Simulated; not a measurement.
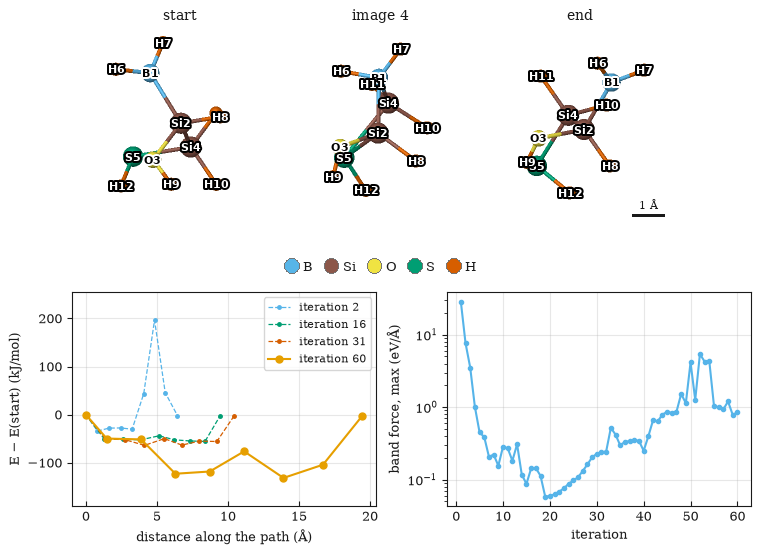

A nudged-elastic-band calculation for BSi₂H₇SO. Images are numbered from 0 (start) to 8 (end). The plot follows the band through its iterations. A ball-and-stick model, seen from a free direction.

Level of theory: RKS PBE/def2-SVP. Set-up: 7 movable images; climbing image; force threshold 0.05 eV/Å; iteration limit 60; starting path through a guess of the saddle point; end points as typed, not relaxed.

**Judge this run.**

The result isn't final. The band hadn't converged when the run stopped after 60 iterations. The largest component of the band force went from 29 to 0.85 eV/Å. The end points weren't relaxed, so energies relative to them aren't barriers between minima. The first iteration put the highest image at 941.9 kJ/mol. Relative to the start the highest point is image 0 at 0.0 kJ/mol and the end lies at −1.9 kJ/mol, but the profile dips to −131.5 kJ/mol at image 6 on the way, so there may be an intermediate minimum, or an end is no minimum.

The run took 17 min on 2 threads of Arm Neoverse V1, with other jobs on the host, peak memory 0.17 GiB.
